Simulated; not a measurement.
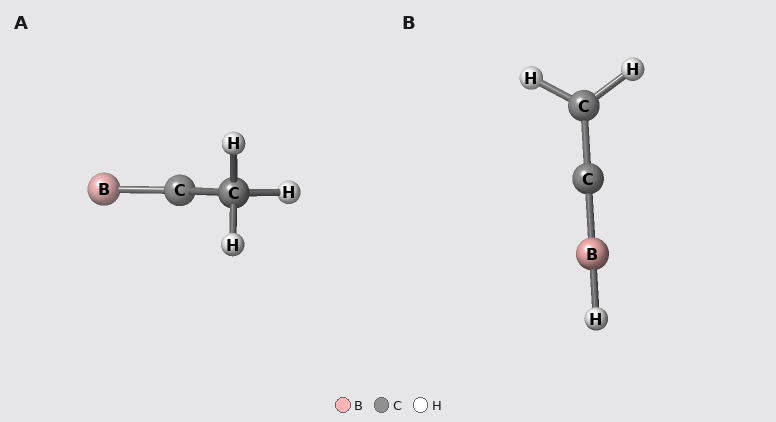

2 stationary structures of one formula. Geometries: PBE0-D4/def2-TZVP. Electronic energies: r2SCAN-D4/def2-TZVPP, without zero-point energy. No frequency run is at hand to confirm each as a minimum.

Question: Rank them by energy, lowest first.

Answer: B is lowest; A lies 84.6 kcal/mol above it.

Time and hardware: of two timed runs behind this (r2SCAN-D4/def2-TZVPP), the shorter needed 0.9 s of wall time and the longer 1.6 s, on 2 threads of Intel Xeon Gold 6455B. Shared hosts; development build.
